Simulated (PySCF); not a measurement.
**C₃H₁₀N₂Si₃ (SMILES C#C[SiH2]N([SiH3])[SiH2]N=C): density, localisation and related maps**

```yaml
atoms:
  - { symbol: C, position_ang: [-0.7904, 2.6697, 1.4294] }
  - { symbol: C, position_ang: [-1.0387, 1.8289, 0.6071] }
  - { symbol: Si, position_ang: [-1.4133, 0.5322, -0.6641] }
  - { symbol: N, position_ang: [-0.5245, -0.9211, -0.2661] }
  - { symbol: Si, position_ang: [-1.2495, -2.5006, -0.2641] }
  - { symbol: Si, position_ang: [1.2022, -0.8731, -0.0533] }
  - { symbol: N, position_ang: [1.6781, 0.7098, -0.5430] }
  - { symbol: C, position_ang: [2.3112, 1.6100, 0.0382] }
  - { symbol: H, position_ang: [-0.5755, 3.4080, 2.1488] }
  - { symbol: H, position_ang: [-1.0422, 1.0328, -1.9900] }
  - { symbol: H, position_ang: [-2.8391, 0.2038, -0.5755] }
  - { symbol: H, position_ang: [-0.6056, -3.2978, 0.7798] }
  - { symbol: H, position_ang: [-2.6743, -2.3365, 0.0131] }
  - { symbol: H, position_ang: [-1.0455, -3.1458, -1.5657] }
  - { symbol: H, position_ang: [1.8884, -1.7384, -1.0134] }
  - { symbol: H, position_ang: [1.5005, -1.2608, 1.3306] }
  - { symbol: H, position_ang: [2.7136, 1.5350, 1.0528] }
  - { symbol: H, position_ang: [2.4960, 2.5503, -0.4762] }
```

Geometry: GFN2-xTB.

All numbers below come from PBE0/pcSseg-1, SCF density, gas phase, non-relativistic (PySCF).

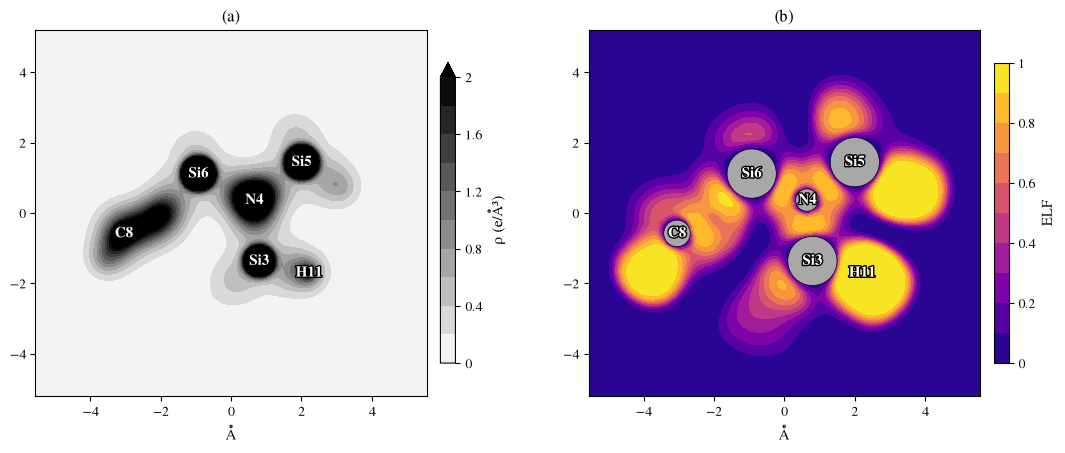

Figure 1. (a) total electron density; (b) ELF on the plane of atoms Si5, N4 and Si6. Grey discs cover the atomic cores in the ELF map.

### Read the bonding off the picture.

Atoms in the plane: Si, N, C and H.
Si–N (1.75 Å): the density is about 1 e/Å³ at the midpoint; the ELF peaks at about 0.90 between the atoms; a shared but strongly polarised pair.
Si–H (1.47 Å): the density is about 0.81 e/Å³ at the midpoint; the ELF climbs to about 1 towards the hydrogen, as it does in any bond to H.

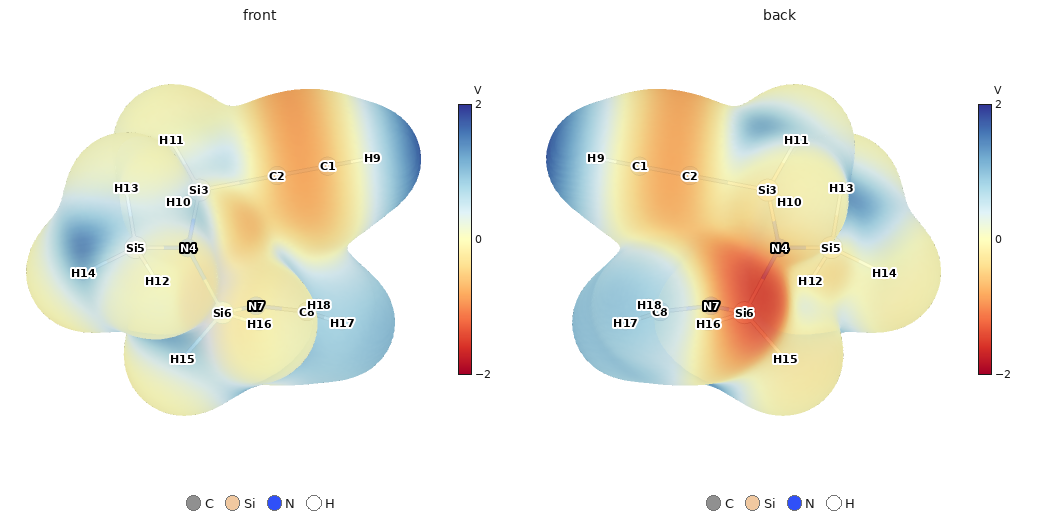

Figure 2. The molecular electrostatic potential painted on the density surface at 0.002 e/bohr³, seen from the front and from behind; the colour scale runs from red (negative) to blue (positive).

### Where is the surface potential most negative and most positive?

The most negative region (about −1.5 V) lies over N7, the most positive (about +1.7 V) over H9. N7 is a likely acceptor of a hydrogen bond.

### What dipole moment does the calculation give?

Its dipole moment is 1.89 D.

Run time: the PBE0/pcSseg-1 NMR shielding run behind this (18 atoms in its input) needed 88 s (wall time) on one thread of Arm Neoverse N1, with a peak memory of 0.94 GiB. The host was shared with other jobs, which can slow a run.
